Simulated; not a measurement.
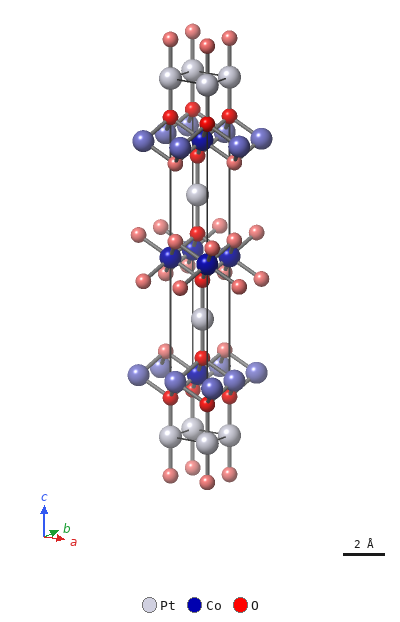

Fig. 1: The structure as given in the input (ball-and-stick view of the cell 3 times as large as that of the calculation, set on its symmetry axes, seen slightly off an axis; neighbours outside the cell are drawn fainter). An atom can appear more than once, as a periodic image.

## Geometry relaxation, with input and output: CoPtO2 (part 1 of 2)

System: CoPtO2 (R-3m, 4 atoms in the cell).
Method: DFT PBE+U, scalar-relativistic, plane waves, PAW, Ueff = 3.3 eV on Co d, spin-polarised.

The structure was built on a prototype by a generator; it need not be a known phase. It belongs to a series of runs on one base structure; here: volume 11.547 Å³/atom.

### Input
```yaml
crystal:
  lattice:
    - [1.4876835207, 0.8589144812, 6.0242227091]
    - [-1.4876835207, 0.8589144812, 6.0242227091]
    - [0.0, -1.7178289623, 6.0242227091]
  atoms:
    - { symbol: Pt, position: [0.0, 0.0, 0.0], spin: -0.28 }
    - { symbol: Co, position: [0.5, 0.5, 0.5], spin: 2.42 }
    - { symbol: O, position: [0.1087283711, 0.1087283711, 0.1087283711] }
    - { symbol: O, position: [0.8912716289, 0.8912716289, 0.8912716289] }
basis:
  ecutwfc: 420
  ecutrho_ratio: 4
kpoints:
  mp_grid: { grid: [8, 8, 8] }
hamiltonian:
  xc: pbe
  hubbard:
    sites:
      - { species: Co, l: d, u_eff: 3.3, starting_ns: start.occupation_matrices }
    ns_hold: { iters: 6 }
scf:
  occupations: { method: gaussian, width: 0.05 }
  lower_state_search: "off"
output:
  forces: true
  stress: true
  eigenvalues: true
  populations: true
magnetization:
  spin_polarized: true
relax:
  f_tol: 0.01
  max_steps: 40
  cell: { stress_tol: 0.1, fix: [volume] }
```

Launch command:
```bash
dft run input.yaml --threads 2 --pin off --max-ram 2662MiB --backend cpu --events-out ev --progress --plain --runs-dir out
```

### What the program printed
```
basis.fft_grid_basis auto: the FFT boxes are laid along the combinations [[1, 0, -1], [0, 1, -1], [0, 0, 1]] of the cell's own vectors, 2.975, 2.975 and 6.264 Å long. The dense box has 20×20×45 points. Along the cell's own vectors, as sized, it would have 45×45×45, 5.06 times as many. Of the 12 symmetry operations that the crystal satisfies within crystal.symmetry.tolerance (time reversal apart; of a slab, those that keep its plane) the dense box along the cell's own vectors carries 12, and the one as laid loses 8 of those. basis.fft_grid_basis: typed keeps the cell's own vectors: state it where this run's energies or levels are differenced outside the engine with another run's, or held beside a run that keeps those vectors.
Pt: projections on atomic orbitals take those of the free atom [Kr 4d10 4f14] 5s2 5p6 5d9 6s1, of charge +0.00 (hamiltonian.pseudopotentials.projection_atoms); the dataset's partial waves leave at most 9.1e-5 of an orbital's norm unspanned inside its sphere
Co: projections on atomic orbitals take those of the free atom [Ne] 3s2 3p6 3d7 4s2, of charge +0.00 (hamiltonian.pseudopotentials.projection_atoms); the dataset's partial waves leave at most 1.4e-6 of an orbital's norm unspanned inside its sphere
O: projections on atomic orbitals take those of the free atom [He] 2s2 2p4, of charge +0.00 (hamiltonian.pseudopotentials.projection_atoms); the dataset's partial waves leave at most 1.9e-8 of an orbital's norm unspanned inside its sphere
hamiltonian.hubbard.sites[].starting_ns: atoms 1 take their starting occupation matrices from start.occupation_matrices, whose run converged (SHA-256 )
Engine: dft, aarch64-unknown-linux-gnu
Pseudopotentials: kind: paw
Pseudopotential: Pt, paw, valence charge 18, recommended cutoff 420 eV (normal), Pt.paw
Pseudopotential: Co, paw, valence charge 17, recommended cutoff 420 eV (normal), Co.paw
Pseudopotential: O, paw, valence charge 6, recommended cutoff 420 eV (normal), O.paw
Functional definition: PBE
  parameter kappa = 0.804
  parameter beta = 0.06672455060314922
  exchange = pbe_x(kappa = kappa, mu = beta*pi^2/3)
  correlation = pbe_c(beta = beta)
Crystal: 4 atoms, lattice volume = 46.186 Å³
Basis set: ecut = 420 eV, 891 PW (Γ), FFT grids on a1−a3, a2−a3, a3, exchange–correlation on 40×40×90 points (8 copies of the dense FFT grid, shifted against one another)
Bands: 30, of which v1, the nominal top of the filled ones, is band 24 counted from 1 (23 counted from 0)
Symmetry: 12 space group operations
Space group: R-3m (ITA 166), of the structure as read, at distance tolerance 3.6e-5 Å
Magnetic group: BNS 166.97 (UNI 1327), of the structure as read, at distance tolerance 3.6e-5 Å
k-points: 65 of 512
Non-local potential: Pt, projectors of the file, l = 0: 3, l = 1: 2, l = 2: 2, l = 3: 1
Non-local potential: Co, projectors of the file, l = 0: 3, l = 1: 2, l = 2: 3, l = 3: 1
Non-local potential: O, projectors of the file, l = 0: 2, l = 1: 2, l = 2: 1
PAW form: soft (Blöchl's): semilocal exchange-correlation on the pseudo side does not see the compensation charge
PAW one-centre angular grid: Pt, 590 points (default); XC on 64 Gauss nodes
PAW one-centre angular grid: Co, 590 points (default); XC on 64 Gauss nodes
PAW one-centre angular grid: O, 110 points (default); XC on 64 Gauss nodes
Initial density: superposition of atomic densities (chi_scale 0.1, normalization cell, long waves kept (reshape's long-wave potential 0.20 eV rms))
Starting moments: Σ|m| = 2.7 μB on 2 of 4 sites
Initial wavefunctions: pseudopotential atomic-orbital guess
Functional: x = pbe(κ = 0.804, μ = 0.2195149727645171), c = pbe(β = 0.06672455060314922)
SCF iter   1: F=—  HF=-18785.515466 eV  |F-HF|=—  |Δ(HF+E_count)|=         —  Δρ=3.25e-1 (↑1.16e-1 ↓3.25e-1)  dr2=1.08e2  dr2_m=5.41e0  M=0.635 μB ∫|m|=1.103 μB  β_m=0.30  ethr=3.10e-3  ⟨swp⟩=5.5  Hψ=13930  notcnv=0
preconditioner: auto → Kerker (q_TF=auto, 2.736 Å⁻¹)  [metal: Δε(μ)=0.002 eV  Ē_g=11.722 eV  σ=0.050 eV  W_gap=0.02  n_scr=16 (ndim 8)  ℏωp=30.4 eV  f_vac=0.000  D(μ)=2.83/eV (n_scr^D=30)]
spin=Collinear: Kerker preconditioning applied to the charge; magnetization (m = ρ↑ − ρ↓) channel mixes plain (no charge-response kernel on spin).
SCF iter   2: F=—  HF=-18782.054909 eV  |F-HF|=—  |Δ(HF+E_count)|=    3.46e0  Δρ=1.45e-1 (↑1.44e-1 ↓1.45e-1)  dr2=2.58e1  dr2_m=4.31e-1  M=1.387 μB ∫|m|=2.092 μB  β_m=0.30  ethr=3.10e-3  ⟨swp⟩=4.0  Hψ=9732  notcnv=0  defer=236
SCF iter   3: F=—  HF=-18780.002217 eV  |F-HF|=—  |Δ(HF+E_count)|=    2.05e0  Δρ=7.78e-2 (↑2.87e-2 ↓7.78e-2)  dr2=1.20e0  dr2_m=6.70e-1  M=1.844 μB ∫|m|=2.488 μB  β_m=0.30  ethr=3.10e-3  ⟨swp⟩=3.0  Hψ=8890  notcnv=0  defer=236
SCF iter   4: F=—  HF=-18780.121535 eV  |F-HF|=—  |Δ(HF+E_count)|=   1.19e-1  Δρ=5.55e-2 (↑5.55e-2 ↓3.07e-2)  dr2=7.61e-1  dr2_m=6.91e-1  M=1.933 μB ∫|m|=2.693 μB  β_m=1.00  ethr=2.56e-3  ⟨swp⟩=2.4  Hψ=8544  notcnv=0  defer=239
SCF iter   5: F=—  HF=-18780.094150 eV  |F-HF|=—  |Δ(HF+E_count)|=   2.74e-2  Δρ=9.18e-3 (↑8.57e-3 ↓9.18e-3)  dr2=5.53e-2  dr2_m=1.53e-2  M=1.852 μB ∫|m|=2.821 μB  β_m=1.00  ethr=1.62e-3  ⟨swp⟩=2.0  Hψ=5205  notcnv=0  defer=232
SCF iter   6: F=—  HF=-18780.173356 eV  |F-HF|=—  |Δ(HF+E_count)|=   7.92e-2  Δρ=8.71e-3 (↑8.71e-3 ↓6.70e-3)  dr2=1.26e-1  dr2_m=4.18e-3  M=1.844 μB ∫|m|=2.821 μB  β_m=0.30  ethr=1.18e-4  ⟨swp⟩=2.0  Hψ=7946  notcnv=0  defer=232
Mixer restart at iter 6: flushing history
spin-set hold released at iteration 6 (site moments contracting): the magnetisation degrees of freedom join the quasi-Newton model from the next iteration; the mixer history was flushed
SCF iter   7: F=—  HF=-18780.220542 eV  |F-HF|=—  |Δ(HF+E_count)|=   4.72e-2  Δρ=3.52e-3 (↑3.44e-3 ↓3.52e-3)  dr2=1.36e-2  dr2_m=2.31e-3  M=1.845 μB ∫|m|=2.876 μB  β_m=0.30  ethr=1.18e-4  ⟨swp⟩=2.0  Hψ=6199  notcnv=0  defer=232
Mixer restart at iter 7: flushing history
SCF iter   8: F=—  HF=-18780.258886 eV  |F-HF|=—  |Δ(HF+E_count)|=         —  Δρ=3.29e-3 (↑2.15e-3 ↓3.29e-3)  dr2=1.07e-2  dr2_m=1.82e-3  M=1.844 μB ∫|m|=2.897 μB  β_m=0.30  ethr=2.90e-5  ⟨swp⟩=2.0  Hψ=6872  notcnv=0  defer=232
SCF iter   9: F=—  HF=-18780.267745 eV  |F-HF|=—  |Δ(HF+E_count)|=   8.86e-3  Δρ=2.49e-3 (↑2.45e-3 ↓2.49e-3)  dr2=5.46e-3  dr2_m=1.74e-3  M=1.845 μB ∫|m|=2.911 μB  β_m=0.65  ethr=2.29e-5  ⟨swp⟩=1.3  Hψ=3706  notcnv=0  defer=232
SCF iter  10: F=—  HF=-18780.279044 eV  |F-HF|=—  |Δ(HF+E_count)|=   1.13e-2  Δρ=2.17e-3 (↑1.77e-3 ↓2.17e-3)  dr2=6.90e-3  dr2_m=1.40e-4  M=1.844 μB ∫|m|=2.946 μB  β_m=0.55  ethr=1.16e-5  ⟨swp⟩=2.0  Hψ=7100  notcnv=0  defer=232
SCF iter  11: F=—  HF=-18780.278358 eV  |F-HF|=—  |Δ(HF+E_count)|=   6.86e-4  Δρ=1.65e-3 (↑1.65e-3 ↓3.78e-4)  dr2=9.14e-4  dr2_m=3.54e-4  M=1.846 μB ∫|m|=2.961 μB  β_m=0.78  ethr=1.16e-5  ⟨swp⟩=2.0  Hψ=5238  notcnv=0  defer=232
SCF iter  12: F=—  HF=-18780.278525 eV  |F-HF|=—  |Δ(HF+E_count)|=   1.67e-4  Δρ=4.65e-4 (↑4.65e-4 ↓2.22e-4)  dr2=1.81e-4  dr2_m=8.48e-6  M=1.845 μB ∫|m|=2.964 μB  β_m=0.66  ethr=1.94e-6  ⟨swp⟩=1.6  Hψ=4939  notcnv=0  defer=231
SCF iter  13: F=—  HF=-18780.278513 eV  |F-HF|=—  |Δ(HF+E_count)|=   1.26e-5  Δρ=1.66e-4 (↑1.52e-4 ↓1.66e-4)  dr2=4.42e-5  dr2_m=1.34e-6  M=1.845 μB ∫|m|=2.966 μB  β_m=0.74  ethr=3.84e-7  ⟨swp⟩=2.1  Hψ=5663  notcnv=0  defer=231
SCF iter  14: F=—  HF=-18780.278519 eV  |F-HF|=—  |Δ(HF+E_count)|=   6.23e-6  Δρ=1.78e-4 (↑1.78e-4 ↓9.34e-5)  dr2=3.76e-5  dr2_m=1.27e-6  M=1.845 μB ∫|m|=2.967 μB  β_m=0.87  ethr=9.41e-8  ⟨swp⟩=1.0  Hψ=3689  notcnv=0  defer=231
SCF iter  15: F=—  HF=-18780.278518 eV  |F-HF|=—  |Δ(HF+E_count)|=   1.20e-6  Δρ=1.21e-5 (↑1.21e-5 ↓1.14e-5)  dr2=2.13e-7  dr2_m=3.08e-8  M=1.845 μB ∫|m|=2.967 μB  β_m=0.93  ethr=8.00e-8  ⟨swp⟩=1.0  Hψ=3668  notcnv=0  defer=231
iter 16 did not close the SCF: its close was put off until two iterations running show no level that it waits for move by more than its bar (scf_convergence_deferred on its scf_iter line)
SCF iter  16: F=-18780.278518 eV  HF=-18780.278518 eV  |F-HF|=1.21e-8  |Δ(HF+E_count)|=   1.14e-7  Δρ=8.21e-6 (↑3.44e-6 ↓8.21e-6)  dr2=5.00e-8  dr2_m=4.26e-9  M=1.845 μB ∫|m|=2.967 μB  β_m=0.97  ethr=2.13e-10  ⟨swp⟩=9.6  Hψ=15713  notcnv=0
iter 17 did not close the SCF: its close was put off until two iterations running show no level that it waits for move by more than its bar (scf_convergence_deferred on its scf_iter line)
SCF iter  17: F=-18780.278518 eV  HF=-18780.278518 eV  |F-HF|=2.23e-9  |Δ(HF+E_count)|=   1.61e-8  Δρ=2.20e-6 (↑2.11e-6 ↓2.20e-6)  dr2=5.52e-9  dr2_m=1.27e-10  M=1.845 μB ∫|m|=2.967 μB  β_m=0.92  ethr=1.06e-10  ⟨swp⟩=2.0  Hψ=12214  notcnv=0
SCF iter  18: F=-18780.278518 eV  HF=-18780.278518 eV  |F-HF|=6.18e-11  |Δ(HF+E_count)|=  9.82e-11  Δρ=4.49e-7 (↑3.23e-7 ↓4.49e-7)  dr2=1.45e-10  dr2_m=1.94e-11  M=1.845 μB ∫|m|=2.967 μB  ethr=1.17e-11  ⟨swp⟩=1.0  Hψ=10025  notcnv=0
SCF 1 converged in 18 iterations: F = -18780.278518 eV  dr2 = 1.45e-10
  greatest PAW one-centre occupation: 1.003 electrons in one spin orbital (limit 2), on the Co atom at site 1 (counted from 0), in its partial waves of l = 1
relax step   1: F+E_penalty+E_count = -18780.27851792 eV  Δ(F+E_penalty+E_count) = +0.000e0 eV  max|allowed force component| = 4.717e-2 eV/Å  Δτ_max = 0.0000 Å  P = -0.274 GPa  Ω = 46.186 Å³  fix = [volume]  reactions: volume -0.274 GPa  (18 SCF iters, dr2 threshold 1.00e-7 eV, accepted)
Initial density: handed on by an earlier stage of this run
Starting moments: Σ|m| = 2.7 μB on 2 of 4 sites; this step starts from the density that it was given
Initial wavefunctions: those handed on with the density
iter 1 solved again at ethr=3.94e-7 eV; its pass at ethr=3.10e-3 eV (dr2=1.85e-4 eV) is discarded
SCF iter   1: F=—  HF=-18780.278639 eV  |F-HF|=—  |Δ(HF+E_count)|=         —  Δρ=4.29e-4 (↑4.29e-4 ↓1.22e-4)  dr2=1.85e-4  dr2_m=1.57e-5  M=1.845 μB ∫|m|=2.971 μB  β_m=0.30  ethr=3.94e-7  ⟨swp⟩=2.9  Hψ=16839  notcnv=0
preconditioner: auto → Kerker (q_TF=auto, 2.736 Å⁻¹)  [metal: Δε(μ)=0.017 eV  Ē_g=11.558 eV  σ=0.050 eV  W_gap=0.19  n_scr=16 (ndim 8)  ℏωp=30.4 eV  f_vac=0.007  D(μ)=1.99/eV (n_scr^D=16)]
spin=Collinear: Kerker preconditioning applied to the charge; magnetization (m = ρ↑ − ρ↓) channel mixes plain (no charge-response kernel on spin).
SCF iter   2: F=—  HF=-18780.278628 eV  |F-HF|=—  |Δ(HF+E_count)|=   1.09e-5  Δρ=9.76e-5 (↑9.13e-5 ↓9.76e-5)  dr2=6.19e-6  dr2_m=1.49e-6  M=1.844 μB ∫|m|=2.970 μB  β_m=0.30  ethr=3.94e-7  ⟨swp⟩=1.0  Hψ=3900  notcnv=0
SCF iter   3: F=—  HF=-18780.278627 eV  |F-HF|=—  |Δ(HF+E_count)|=   7.02e-7  Δρ=7.83e-5 (↑7.83e-5 ↓5.56e-5)  dr2=6.60e-6  dr2_m=9.81e-7  M=1.844 μB ∫|m|=2.970 μB  β_m=0.41  ethr=1.32e-8  ⟨swp⟩=2.0  Hψ=6055  notcnv=0
SCF iter   4: F=—  HF=-18780.278627 eV  |F-HF|=—  |Δ(HF+E_count)|=   3.95e-8  Δρ=4.28e-5 (↑4.28e-5 ↓3.20e-5)  dr2=1.03e-6  dr2_m=1.64e-7  M=1.844 μB ∫|m|=2.970 μB  β_m=0.46  ethr=1.32e-8  ⟨swp⟩=1.0  Hψ=3901  notcnv=0
SCF iter   5: F=—  HF=-18780.278627 eV  |F-HF|=—  |Δ(HF+E_count)|=   2.59e-8  Δρ=2.12e-5 (↑2.12e-5 ↓1.27e-5)  dr2=2.45e-7  dr2_m=3.90e-8  M=1.844 μB ∫|m|=2.970 μB  β_m=0.73  ethr=2.19e-9  ⟨swp⟩=2.4  Hψ=5973  notcnv=0
SCF iter   6: F=—  HF=-18780.278627 eV  |F-HF|=—  |Δ(HF+E_count)|=   2.99e-9  Δρ=1.33e-5 (↑1.33e-5 ↓6.27e-6)  dr2=1.81e-7  dr2_m=5.73e-9  M=1.844 μB ∫|m|=2.970 μB  β_m=0.71  ethr=5.20e-10  ⟨swp⟩=2.0  Hψ=6764  notcnv=0
SCF iter   7: F=—  HF=-18780.278627 eV  |F-HF|=—  |Δ(HF+E_count)|=   1.13e-8  Δρ=4.37e-6 (↑4.37e-6 ↓2.78e-6)  dr2=2.62e-8  dr2_m=3.56e-10  M=1.844 μB ∫|m|=2.970 μB  β_m=0.71  ethr=3.85e-10  ⟨swp⟩=2.0  Hψ=11139  notcnv=0
Mixer restart at iter 7: flushing history
SCF iter   8: F=—  HF=-18780.278627 eV  |F-HF|=—  |Δ(HF+E_count)|=         —  Δρ=2.79e-6 (↑2.79e-6 ↓1.82e-6)  dr2=1.20e-8  dr2_m=1.70e-10  M=1.844 μB ∫|m|=2.970 μB  β_m=0.71  ethr=5.58e-11  ⟨swp⟩=1.0  Hψ=3900  notcnv=0
SCF iter   9: F=-18780.278628 eV  HF=-18780.278628 eV  |F-HF|=5.03e-8  |Δ(HF+E_count)|=   6.35e-7  Δρ=1.27e-5 (↑1.27e-5 ↓1.27e-5)  dr2=1.02e-7  dr2_m=4.83e-8  M=1.844 μB ∫|m|=2.970 μB  ethr=2.56e-11  ⟨swp⟩=3.0  Hψ=8416  notcnv=0
SCF 2 converged in 9 iterations: F = -18780.278628 eV  dr2 = 1.02e-7
relax step   2: F+E_penalty+E_count = -18780.27862764 eV  Δ(F+E_penalty+E_count) = -1.097e-4 eV  max|allowed force component| = 2.493e-2 eV/Å  Δτ_max = 0.0005 Å  P = -0.172 GPa  Ω = 46.186 Å³  energy of the carried Pulay correction = +2.181e-15 eV  fix = [volume]  reactions: volume -0.172 GPa  (9 SCF iters, dr2 threshold 4.00e-7 eV, accepted)
iter 1 solved again at ethr=4.75e-7 eV; its pass at ethr=3.10e-3 eV (dr2=2.23e-4 eV) is discarded
```

The PBE+U fixed-volume relaxation behind this (4 atoms in its input) took 59 s of wall time on 2 threads of Arm Neoverse N1, with a peak memory of 0.52 GiB. The host was shared, so the time is rough. The program was a development build.
